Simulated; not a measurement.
## Nudged elastic band of CH$_{8}$N$_{2}$OSi

CH$_{8}$N$_{2}$OSi, computed with UKS PBE-D4/6-31G*.

One setting was made poor on purpose. It belongs to a series of runs on one base structure; here: band between the two ends. Figures and captions count atoms from 1; the log counts them from 0 in places.

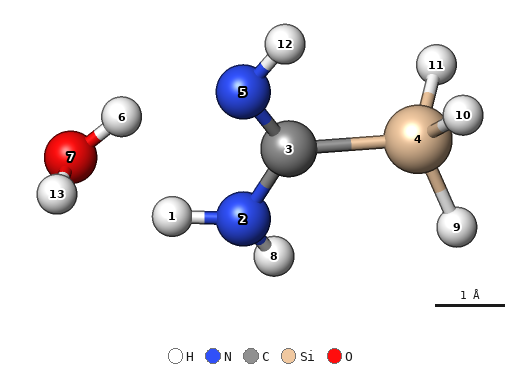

Figure 1. The structure as given in the input (ball-and-stick view, seen at a tilt; atoms are numbered from 1 in the order of the input). Bond lengths as drawn: C–N 1.31 to 1.37 Å, C–Si 1.92 Å, H–N 1.01 to 1.04 Å, H–O 0.98 to 1.01 Å and H–Si 1.50 Å.

## Summary

| quantity | value |
| --- | --- |
| outcome | converged |
| highest image above the start | 0.512 eV |
| highest image above the end | 0.511 eV |
| hardware | 4 threads of Arm Neoverse N1, 16 GiB of memory available, shared host |
| wall time | 1.7 min (CPU time 6.4 min) |
| peak memory | 0.18 GiB |

A deliberately poor setting: loose force. Whether the highest image is a saddle point, and of what order, was not checked.

## Input
```yaml
crystal:
  periodic: [false, false, false]
  atoms:
    - { symbol: H, position_ang: [0.407477, 1.100205, 1.370208] }
    - { symbol: "N", position_ang: [0.112797, 0.117878, 1.192128] }
    - { symbol: C, position_ang: [-0.08495, -0.217239, -0.117249] }
    - { symbol: Si, position_ang: [-0.889118, -1.917908, -0.488305] }
    - { symbol: "N", position_ang: [0.280947, 0.621347, -1.052592] }
    - { symbol: H, position_ang: [0.750247, 2.188698, -0.237033] }
    - { symbol: O, position_ang: [0.977356, 2.718383, 0.589095] }
    - { symbol: H, position_ang: [-0.318889, -0.423323, 1.933977] }
    - { symbol: H, position_ang: [-0.809544, -2.835562, 0.69819] }
    - { symbol: H, position_ang: [-0.175608, -2.530853, -1.654156] }
    - { symbol: H, position_ang: [-2.330039, -1.723227, -0.852931] }
    - { symbol: H, position_ang: [0.125751, 0.242805, -1.993778] }
    - { symbol: H, position_ang: [1.953473, 2.658795, 0.612548] }
magnetization:
  spin_polarized: true
basis:
  gaussian: { orbitals: "6-31G*" }
hamiltonian:
  xc: pbe
  dispersion: d4
neb:
  order_check: false
  images: 7
  f_tol: 0.5
  max_iterations: 60
  final_atoms:
    - { symbol: H, position_ang: [0.5852209, 1.87502716, 1.24008386] }
    - { symbol: "N", position_ang: [0.03122076, 0.13571401, 1.24454123] }
    - { symbol: C, position_ang: [-0.08852022, -0.24729946, -0.00109527] }
    - { symbol: Si, position_ang: [-0.88838002, -1.91332045, -0.51082628] }
    - { symbol: "N", position_ang: [0.36428071, 0.57274071, -0.99521827] }
    - { symbol: H, position_ang: [0.63960947, 1.53231749, -0.70046523] }
    - { symbol: O, position_ang: [0.94652868, 2.68448192, 0.76089068] }
    - { symbol: H, position_ang: [-0.29572293, -0.58182668, 1.90094659] }
    - { symbol: H, position_ang: [-0.71861106, -2.87031762, 0.62900667] }
    - { symbol: H, position_ang: [-0.25468793, -2.47446825, -1.75152041] }
    - { symbol: H, position_ang: [-2.35235215, -1.71804859, -0.77324016] }
    - { symbol: H, position_ang: [0.12255345, 0.39231772, -1.96410457] }
    - { symbol: H, position_ang: [1.90876034, 2.61268103, 0.92110316] }
  initial_path:
    images:
      - { positions_ang: [[0.407477, 1.100205, 1.370208], [0.112797, 0.117878, 1.192128], [-0.08495, -0.217239, -0.117249], [-0.889118, -1.917908, -0.488305], [0.280947, 0.621347, -1.052592], [0.750247, 2.188698, -0.237033], [0.977356, 2.718383, 0.589095], [-0.318889, -0.423323, 1.933977], [-0.809544, -2.835562, 0.69819], [-0.175608, -2.530853, -1.654156], [-2.330039, -1.723227, -0.852931], [0.125751, 0.242805, -1.993778], [1.953473, 2.658795, 0.612548]] }
      - { positions_ang: [[0.42813736, 1.18597363, 1.33247965], [0.10478739, 0.13032363, 1.19341961], [-0.08668215, -0.2149908, -0.10023929], [-0.88600369, -1.91286762, -0.48959809], [0.28599933, 0.62325349, -1.03460966], [0.72707732, 2.08908822, -0.28198695], [0.9570223, 2.66317123, 0.59711531], [-0.30175093, -0.42430519, 1.93492276], [-0.79671717, -2.82398751, 0.68923452], [-0.17475319, -2.50986642, -1.6542074], [-2.31878528, -1.70660362, -0.84408191], [0.13400243, 0.28067738, -1.98199706], [1.92756628, 2.62013259, 0.6396505]] }
      - { positions_ang: [[0.44879771, 1.27174227, 1.29475131], [0.09677778, 0.14276925, 1.19471123], [-0.08841429, -0.2127426, -0.08322957], [-0.88288938, -1.90782724, -0.49089118], [0.29105166, 0.62515999, -1.01662731], [0.70390765, 1.98947845, -0.32694091], [0.9366886, 2.60795946, 0.60513563], [-0.28461286, -0.42528739, 1.93586851], [-0.78389035, -2.81241303, 0.68027903], [-0.17389839, -2.48887985, -1.6542588], [-2.30753156, -1.68998024, -0.83523282], [0.14225386, 0.31854975, -1.97021612], [1.90165955, 2.58147017, 0.66675301]] }
      - { positions_ang: [[0.46945807, 1.3575109, 1.25702296], [0.08876817, 0.15521488, 1.19600284], [-0.09014644, -0.2104944, -0.06621986], [-0.87977506, -1.90278687, -0.49218427], [0.29610399, 0.62706648, -0.99864497], [0.68073797, 1.88986867, -0.37189486], [0.91635491, 2.55274769, 0.61315594], [-0.26747479, -0.42626958, 1.93681427], [-0.77106352, -2.80083854, 0.67132355], [-0.17304358, -2.46789327, -1.6543102], [-2.29627784, -1.67335686, -0.82638374], [0.15050529, 0.35642213, -1.95843519], [1.87575283, 2.54280776, 0.69385551]] }
      - { positions_ang: [[0.49011843, 1.44327954, 1.21929462], [0.08075856, 0.16766051, 1.19729446], [-0.09187858, -0.2082462, -0.04921014], [-0.87666075, -1.89774649, -0.49347735], [0.30115632, 0.62897297, -0.98066262], [0.65756829, 1.7902589, -0.41684881], [0.89602121, 2.49753593, 0.62117625], [-0.25033671, -0.42725177, 1.93776002], [-0.75823669, -2.78926406, 0.66236806], [-0.17218878, -2.4469067, -1.6543616], [-2.28502412, -1.65673348, -0.81753465], [0.15875672, 0.3942945, -1.94665425], [1.84984611, 2.50414535, 0.72095802]] }
      - { positions_ang: [[0.51389405, 1.55121644, 1.22449193], [0.06837411, 0.15967388, 1.20910615], [-0.09103899, -0.21800951, -0.03718142], [-0.87959057, -1.90163998, -0.49781459], [0.31693742, 0.61491491, -0.98430154], [0.65307859, 1.72577355, -0.48775292], [0.90864808, 2.54427242, 0.65610486], [-0.26168327, -0.4658955, 1.92855667], [-0.74833028, -2.80952745, 0.65402771], [-0.19281357, -2.45379709, -1.6786513], [-2.30185613, -1.67206225, -0.80646103], [0.1497059, 0.39380031, -1.95101683], [1.86457467, 2.53127927, 0.7709943]] }
      - { positions_ang: [[0.53766967, 1.65915335, 1.22968924], [0.05598966, 0.15168726, 1.22091784], [-0.0901994, -0.22777283, -0.0251527], [-0.88252039, -1.90553347, -0.50215182], [0.33271852, 0.60085684, -0.98794045], [0.64858888, 1.6612882, -0.55865702], [0.92127494, 2.59100892, 0.69103347], [-0.27302982, -0.50453923, 1.91935331], [-0.73842387, -2.82979084, 0.64568736], [-0.21343835, -2.46068747, -1.702941], [-2.31868814, -1.68739103, -0.7953874], [0.14065508, 0.39330611, -1.95537941], [1.87930322, 2.55841319, 0.82103059]] }
      - { positions_ang: [[0.56144528, 1.76709025, 1.23488655], [0.04360521, 0.14370064, 1.23272954], [-0.08935981, -0.23753614, -0.01312399], [-0.88545021, -1.90942696, -0.50648905], [0.34849961, 0.58679878, -0.99157936], [0.64409918, 1.59680285, -0.62956112], [0.93390181, 2.63774542, 0.72596207], [-0.28437638, -0.54318295, 1.91014995], [-0.72851746, -2.85005423, 0.63734702], [-0.23406314, -2.46757786, -1.72723071], [-2.33552014, -1.70271981, -0.78431378], [0.13160426, 0.39281191, -1.95974199], [1.89403178, 2.58554711, 0.87106687]] }
      - { positions_ang: [[0.5852209, 1.87502716, 1.24008386], [0.03122076, 0.13571401, 1.24454123], [-0.08852022, -0.24729946, -0.00109527], [-0.88838002, -1.91332045, -0.51082628], [0.36428071, 0.57274071, -0.99521827], [0.63960947, 1.53231749, -0.70046523], [0.94652868, 2.68448192, 0.76089068], [-0.29572293, -0.58182668, 1.90094659], [-0.71861106, -2.87031762, 0.62900667], [-0.25468793, -2.47446825, -1.75152041], [-2.35235215, -1.71804859, -0.77324016], [0.12255345, 0.39231772, -1.96410457], [1.90876034, 2.61268103, 0.92110316]] }
```

Command:
```bash
dft run input.yaml --threads 4 --pin off --max-ram 5120MiB --backend cpu --events-out ev --progress --plain --runs-dir out
```

## Log
```
Engine: dft, aarch64-unknown-linux-gnu
Functional definition: PBE
  parameter kappa = 0.804
  parameter beta = 0.06672455060314922
  exchange = pbe_x(kappa = kappa, mu = beta*pi^2/3)
  correlation = pbe_c(beta = beta)
1228 factors; their error is unknown
mean field evaluation 1: about -14047.7797 eV, gradient 5.5e1 eV
mean field evaluation 2: about -14000.4984 eV, gradient 1.1e2 eV
mean field evaluation 4: about -14058.2428 eV, gradient 1.8e1 eV
mean field evaluation 8: about -14059.6104 eV, gradient 9.0e-2 eV
mean field evaluation 16: about -14059.5218 eV, gradient 7.3e-5 eV
mean field -14059.52175771 eV, -516.6778947098 hartree, gradient 1.5e-5 eV, S^2 0.000000; 0 other end points of the search recorded, 0 dependent functions left out
the calculation of the forces begins
reference -14059.52179206 eV, -516.6778959720 hartree; 25, 25 occupied and 70, 70 virtual orbitals, 1228 factors
1228 factors; their error is unknown
mean field evaluation 32: about -14059.5211 eV, gradient 2.0e-3 eV
mean field -14059.52107710 eV, -516.6778696976 hartree, gradient 1.4e-5 eV, S^2 0.000000; 0 other end points of the search recorded, 0 dependent functions left out
[... from here on the field's lines of each further geometry are left out, up to the last ...]
NEB iter   1: max|band force component| = 2.336e0 eV/Å  barrier→ = 0.6949 eV  barrier← = 0.6942 eV  Δτ_max = 0.0653 Å  (289 SCF iters)
NEB iter   2: max|band force component| = 1.273e0 eV/Å  barrier→ = 0.5459 eV  barrier← = 0.5452 eV  Δτ_max = 0.0701 Å  (233 SCF iters)
NEB iter   3: max|band force component| = 8.974e-1 eV/Å  barrier→ = 0.5225 eV  barrier← = 0.5218 eV  Δτ_max = 0.0287 Å  (231 SCF iters)
the calculation of the forces begins
reference -14059.49898923 eV, -516.6770579836 hartree; 25, 25 occupied and 70, 70 virtual orbitals, 1228 factors
1228 factors; their error is unknown
mean field evaluation 448: about -14048.0578 eV, gradient 5.3e1 eV
mean field -14059.00503643 eV, -516.6589055530 hartree, gradient 3.1e-5 eV, S^2 0.000000; 1 other end points of the search recorded, 0 dependent functions left out
the calculation of the forces begins
reference -14059.00506976 eV, -516.6589067777 hartree; 25, 25 occupied and 70, 70 virtual orbitals, 1228 factors
NEB iter   4: max|band force component| = 1.813e-1 eV/Å  barrier→ = 0.5119 eV  barrier← = 0.5112 eV  CI = image 4  Δτ_max = 0.0000 Å  (465 SCF iters)
```

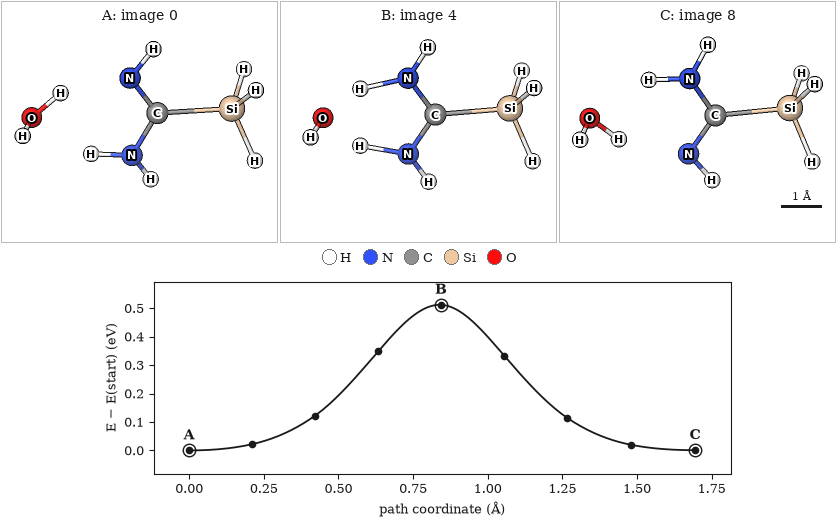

Figure 2. Images of the last band (counted from 0; ball-and-stick, seen at a tilt) above the energy along the path; the line is a cubic interpolation that uses the forces. The highest image is number 4, 0.512 eV above the start and 0.511 eV above the end (the climbing image); the end lies 0.001 eV above the start. The path is 1.69 Å long. The band converged in 4 iterations.

```
Total energy: -14059.25292166 eV, -516.6680151669 hartree
Atom 0 at     0.487318     1.399162     1.228624 Å, force    -0.058884    -0.085487     0.069015 eV/Å
Atom 1 at     0.068530     0.216317     1.229593 Å, force     0.022713    -0.005522    -0.130994 eV/Å
Atom 2 at    -0.072425    -0.176365    -0.042153 Å, force    -0.075211     0.014221    -0.000153 eV/Å
Atom 3 at    -0.865192    -1.861108    -0.484672 Å, force     0.000065    -0.056599    -0.011243 eV/Å
Atom 4 at     0.304777     0.684214    -0.995690 Å, force     0.009758    -0.031196     0.130847 eV/Å
Atom 5 at     0.662402     1.743581    -0.443941 Å, force    -0.048155    -0.078613    -0.160088 eV/Å
Atom 6 at     0.859317     2.451387     0.609118 Å, force     0.120321     0.163259     0.080744 eV/Å
Atom 7 at    -0.228353    -0.424067     1.964751 Å, force     0.000154    -0.006981    -0.024223 eV/Å
Atom 8 at    -0.752322    -2.797073     0.686924 Å, force     0.002715     0.049010    -0.052067 eV/Å
Atom 9 at    -0.167943    -2.449460    -1.679999 Å, force    -0.030662     0.028381     0.055661 eV/Å
Atom 10 at    -2.317738    -1.670863    -0.820896 Å, force     0.074206     0.007466     0.021990 eV/Å
Atom 11 at     0.188048     0.409984    -1.970379 Å, force    -0.000065    -0.014447     0.021412 eV/Å
Atom 12 at     1.833480     2.474291     0.718821 Å, force    -0.016955     0.016508    -0.000901 eV/Å
Dipole moment:     0.088402    -0.523701    -0.103291 e Å
this run last wrote the band of iteration 4 to [file]
```

## The last band as extended XYZ (Å, eV, eV/Å)
```
13
Properties=species:S:1:pos:R:3:forces:R:3 image=0 energy=-14059.76479
H     0.4075    1.1002    1.3702    0.0030  -0.0001   0.0047
N     0.1128    0.1179    1.1921   -0.0006   0.0039  -0.0033
C    -0.0849   -0.2172   -0.1172    0.0093  -0.0214   0.0029
Si   -0.8891   -1.9179   -0.4883    0.0002   0.0059  -0.0013
N     0.2809    0.6213   -1.0526   -0.0096   0.0090   0.0035
H     0.7502    2.1887   -0.2370    0.0003  -0.0025  -0.0022
O     0.9774    2.7184    0.5891    0.0026   0.0045  -0.0008
H    -0.3189   -0.4233    1.9340   -0.0026  -0.0006  -0.0020
H    -0.8095   -2.8356    0.6982   -0.0008   0.0008   0.0015
H    -0.1756   -2.5309   -1.6542    0.0013  -0.0013  -0.0002
H    -2.3300   -1.7232   -0.8529   -0.0030   0.0015   0.0012
H     0.1258    0.2428   -1.9938    0.0028  -0.0011  -0.0060
H     1.9535    2.6588    0.6125   -0.0030   0.0013   0.0022
13
Properties=species:S:1:pos:R:3:forces:R:3 image=1 energy=-14059.74259
H     0.3878    1.1500    1.3545   -0.0317  -0.0694   0.0705
N     0.1028    0.1543    1.1995   -0.0064  -0.0384  -0.0534
C    -0.0754   -0.2009   -0.1049   -0.0283  -0.0176  -0.0645
Si   -0.8781   -1.8955   -0.4845    0.0097  -0.0110   0.0012
N     0.2855    0.6354   -1.0479   -0.0013  -0.0698   0.0141
H     0.7422    2.0919   -0.2725    0.0068   0.1460   0.0294
O     0.9382    2.6525    0.5552    0.0647   0.1202   0.0175
H    -0.2788   -0.4104    1.9507   -0.0215  -0.0002  -0.0083
H    -0.7802   -2.8207    0.6952   -0.0107  -0.0114  -0.0140
H    -0.1693   -2.4858   -1.6657   -0.0169  -0.0180   0.0121
H    -2.3229   -1.6941   -0.8326    0.0115  -0.0151   0.0085
H     0.1412    0.2666   -1.9931   -0.0237  -0.0640   0.0020
H     1.9070    2.5567    0.6461    0.0477   0.0488  -0.0152
13
Properties=species:S:1:pos:R:3:forces:R:3 image=2 energy=-14059.64207
H     0.3991    1.2082    1.3196   -0.1696  -0.3881   0.2035
N     0.0899    0.1898    1.2071    0.0192   0.0164  -0.0544
C    -0.0719   -0.1861   -0.0883   -0.0519  -0.0212  -0.1830
Si   -0.8718   -1.8775   -0.4828    0.0147  -0.0138   0.0085
N     0.2937    0.6528   -1.0338   -0.0244  -0.2051  -0.0061
H     0.7326    1.9677   -0.3054    0.0761   0.4694   0.2349
O     0.8975    2.5662    0.5428    0.1434   0.2390  -0.1614
H    -0.2437   -0.3958    1.9656   -0.0148   0.0278  -0.0016
H    -0.7635   -2.8078    0.6917   -0.0140  -0.0146  -0.0162
H    -0.1675   -2.4596   -1.6718   -0.0178  -0.0100   0.0245
H    -2.3189   -1.6784   -0.8242    0.0202  -0.0119   0.0154
H     0.1588    0.3152   -1.9890   -0.0523  -0.1596  -0.0247
H     1.8655    2.5052    0.6686    0.0713   0.0715  -0.0395
13
Properties=species:S:1:pos:R:3:forces:R:3 image=3 energy=-14059.41686
H     0.4371    1.2880    1.2711   -0.3201  -0.6949   0.3056
N     0.0767    0.2171    1.2177    0.0431   0.0528  -0.0351
C    -0.0705   -0.1770   -0.0654   -0.0740   0.0137  -0.2186
Si   -0.8672   -1.8657   -0.4829    0.0141  -0.0277   0.0127
N     0.3009    0.6705   -1.0131   -0.0424  -0.2472  -0.0093
H     0.7020    1.8473   -0.3612    0.1850   0.6197   0.4453
O     0.8702    2.4882    0.5591    0.1774   0.2794  -0.3645
H    -0.2265   -0.3983    1.9699    0.0382   0.1170  -0.0225
H    -0.7554   -2.7996    0.6887   -0.0089   0.0029  -0.0239
H    -0.1675   -2.4501   -1.6759   -0.0190   0.0177   0.0453
H    -2.3169   -1.6721   -0.8213    0.0432   0.0025   0.0210
H     0.1762    0.3712   -1.9793   -0.0552  -0.1856  -0.0594
H     1.8407    2.4804    0.6927    0.0187   0.0496  -0.0966
13
Properties=species:S:1:pos:R:3:forces:R:3 image=5 energy=-14059.43108
H     0.5385    1.5258    1.2046    0.2449   0.7519  -0.1204
N     0.0618    0.1960    1.2391   -0.0402  -0.2524  -0.1242
C    -0.0748   -0.1870   -0.0217   -0.1209  -0.0671   0.1986
Si   -0.8667   -1.8648   -0.4890    0.0135  -0.0277  -0.0219
N     0.3103    0.6797   -0.9838    0.0334   0.0077   0.0754
H     0.6264    1.6623   -0.5361   -0.2123  -0.4674  -0.6188
O     0.8593    2.4671    0.6726    0.0860   0.1011   0.4898
H    -0.2402   -0.4642    1.9541   -0.0615  -0.1897  -0.0348
H    -0.7497   -2.7966    0.6829    0.0073   0.0404  -0.0448
H    -0.1711   -2.4508   -1.6850   -0.0288  -0.0030   0.0193
H    -2.3187   -1.6722   -0.8202    0.0461   0.0005   0.0062
H     0.1888    0.4345   -1.9643    0.0304   0.0961   0.0715
H     1.8360    2.4703    0.7467    0.0021   0.0096   0.1042
13
Properties=species:S:1:pos:R:3:forces:R:3 image=6 energy=-14059.65072
H     0.5726    1.6571    1.2106    0.0979   0.5016  -0.0097
N     0.0507    0.1708    1.2481   -0.0142  -0.1849  -0.0972
C    -0.0798   -0.2053   -0.0065   -0.0910  -0.0912   0.1555
Si   -0.8708   -1.8764   -0.4954    0.0123  -0.0148  -0.0133
N     0.3242    0.6485   -0.9831    0.0159  -0.0116   0.0734
H     0.6037    1.6125   -0.6171   -0.1014  -0.2416  -0.3587
O     0.8803    2.5340    0.7247    0.0915   0.1358   0.2582
H    -0.2577   -0.5193    1.9359   -0.0506  -0.1444  -0.0579
H    -0.7451   -2.8052    0.6753   -0.0006   0.0066  -0.0339
H    -0.1813   -2.4572   -1.6968   -0.0279  -0.0178   0.0044
H    -2.3234   -1.6788   -0.8174    0.0256  -0.0118  -0.0033
H     0.1712    0.4338   -1.9631   -0.0135   0.0280   0.0097
H     1.8553    2.4855    0.7848    0.0560   0.0460   0.0728
13
Properties=species:S:1:pos:R:3:forces:R:3 image=7 energy=-14059.74490
H     0.5801    1.7832    1.2328    0.0055   0.1282   0.0310
N     0.0393    0.1491    1.2504    0.0059  -0.0504  -0.0474
C    -0.0839   -0.2266    0.0000   -0.0411  -0.0392   0.0542
Si   -0.8766   -1.8937   -0.5032    0.0069  -0.0140  -0.0066
N     0.3430    0.6111   -0.9880   -0.0076  -0.0617   0.0318
H     0.6057    1.5734   -0.6718   -0.0109  -0.0204  -0.0883
O     0.9162    2.6169    0.7560    0.0604   0.1089   0.0393
H    -0.2775   -0.5633    1.9152   -0.0204  -0.0519  -0.0358
H    -0.7355   -2.8298    0.6588   -0.0059  -0.0069  -0.0242
H    -0.2058   -2.4675   -1.7186   -0.0207  -0.0134   0.0042
H    -2.3328   -1.6939   -0.8056    0.0155  -0.0133  -0.0026
H     0.1412    0.4153   -1.9628   -0.0203   0.0005   0.0050
H     1.8865    2.5258    0.8369    0.0329   0.0335   0.0393
13
Properties=species:S:1:pos:R:3:forces:R:3 image=8 energy=-14059.76409
H     0.5852    1.8750    1.2401    0.0075   0.0037  -0.0038
N     0.0312    0.1357    1.2445    0.0063   0.0094   0.0087
C    -0.0885   -0.2473   -0.0011   -0.0074  -0.0170  -0.0042
Si   -0.8884   -1.9133   -0.5108    0.0013   0.0002  -0.0041
N     0.3643    0.5727   -0.9952    0.0084  -0.0067   0.0135
H     0.6396    1.5323   -0.7005   -0.0013   0.0067  -0.0050
O     0.9465    2.6845    0.7609   -0.0045   0.0062  -0.0031
H    -0.2957   -0.5818    1.9009   -0.0041  -0.0021  -0.0038
H    -0.7186   -2.8703    0.6290    0.0007  -0.0010  -0.0011
H    -0.2547   -2.4745   -1.7515   -0.0027   0.0023   0.0021
H    -2.3524   -1.7180   -0.7732    0.0021   0.0006   0.0015
H     0.1226    0.3923   -1.9641   -0.0029   0.0044  -0.0037
H     1.9088    2.6127    0.9211   -0.0034  -0.0068   0.0031
```
